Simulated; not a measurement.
Consider HfNb$_{3}$O$_{3}$.

Input

```
crystal:
  lattice:
    - [3.397349211, -3.3932556436, 0.0069747761]
    - [3.397349211, 3.3932556436, 0.0069747761]
    - [-3.3625119559, 0.0, 4.4998147688]
  atoms:
    - { symbol: Hf, position: [0.1206583987, 0.1206583987, 0.0373269506] }
    - { symbol: Nb, position: [0.4606789619, 0.4606789619, 0.8885796479] }
    - { symbol: Nb, position: [0.8100941964, 0.2333654648, 0.4672371641] }
    - { symbol: Nb, position: [0.2333654648, 0.8100941964, 0.4672371641] }
    - { symbol: O, position: [0.678830993, 0.0910150107, 0.7163282906] }
    - { symbol: O, position: [0.0910150107, 0.678830993, 0.7163282906] }
    - { symbol: O, position: [0.8591089546, 0.8591089546, 0.1348544225] }
basis:
  ecutwfc: 420
kpoints:
  mp_grid: { grid: [8, 8, 8] }
  band_path:
    path:
      - [[0.0, 0.0, 0.0], [0.0, 0.0, -0.5], [-0.35769318, 0.35769318, -0.5]]
      - [[0.35769318, 0.64230682, -0.5], [0.5, 0.5, -0.5], [0.0, 0.0, 0.0], [-0.5, 0.5, 0.0]]
      - [[0.0, 0.5, -0.5], [0.0, 0.0, 0.0], [0.0, 0.5, 0.0]]
    npoints: 10
hamiltonian:
  xc: pbe
scf:
  occupations: { method: gaussian, width: 0.1 }
output:
  forces: true
  stress: true
  eigenvalues: true
  populations: true
  dos: { projected: true, de: 0.02 }
  bader: false
  write_density: true
  write_potential: true
  elf: true
  volumetric_format: npy
magnetization:
  noncollinear: true
  spin_orbit: true
```

Command:

```sh
dft run input.yaml --threads 1 --pin off --max-ram 2560MiB --backend cpu --events-out ev --progress --plain --runs-dir out
```

Below, planes, directions and counts refer to the conventional cell (a = 6.79 Å, b = 6.79 Å, c = 5.62 Å, α = 90.00°, β = 126.65°, γ = 90.00°).

Space group Cm; a cell that goes back to a database of computed crystals (as listed there, or changed since), not necessarily the ambient phase; a generated structure, not necessarily the stable one.

Theory: DFT PBE, spin-orbit coupling, plane waves, PAW.

### Predict the valence pseudo-density and electron localisation function between the atoms.

Hf–Nb (2.89 Å): ρ at the midpoint is about 0.3 e/Å³; the ELF is about 0.30 at the midpoint.
Hf–O (2.15 Å): ρ at the midpoint is about 0.64 e/Å³; the ELF peaks at about 0.85 in the valence shell of O, 0.6 Å from its nucleus, and drops to about 0.15 between the two atoms (no shared electron pair shows on this line).

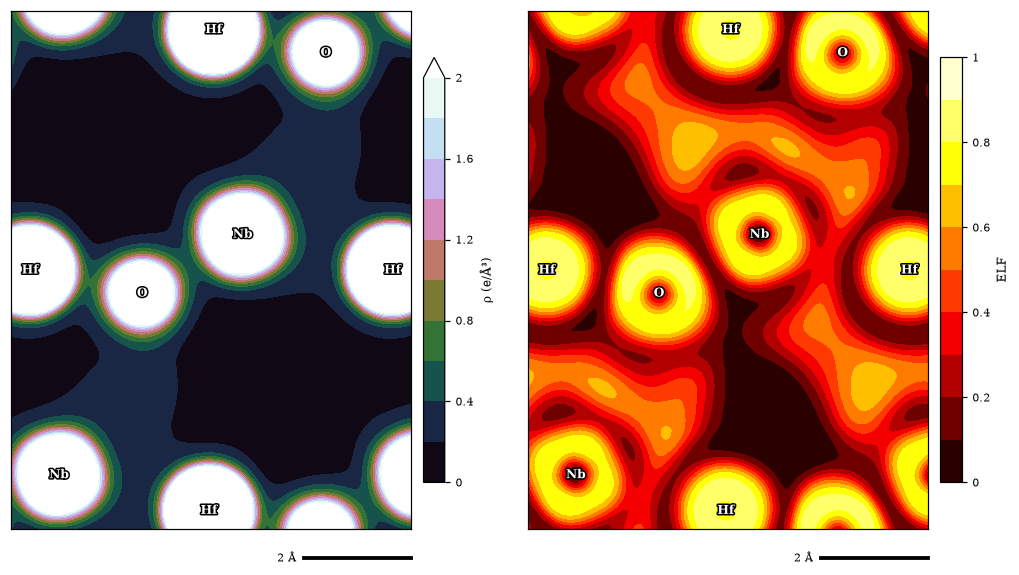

Computed valence pseudo-density and electron localisation function on the (010) plane of the conventional cell, in this order. 

Core electrons are frozen (PAW), and the valence fields are smoothed inside the atomic spheres.

Cost: the PBE single point with spin-orbit coupling behind this (7 atoms in its input) took 15 min of wall time on one thread of Intel Xeon at 2.7 GHz, with a peak memory of 2.2 GiB. The host was shared with other jobs. The program was a development build.
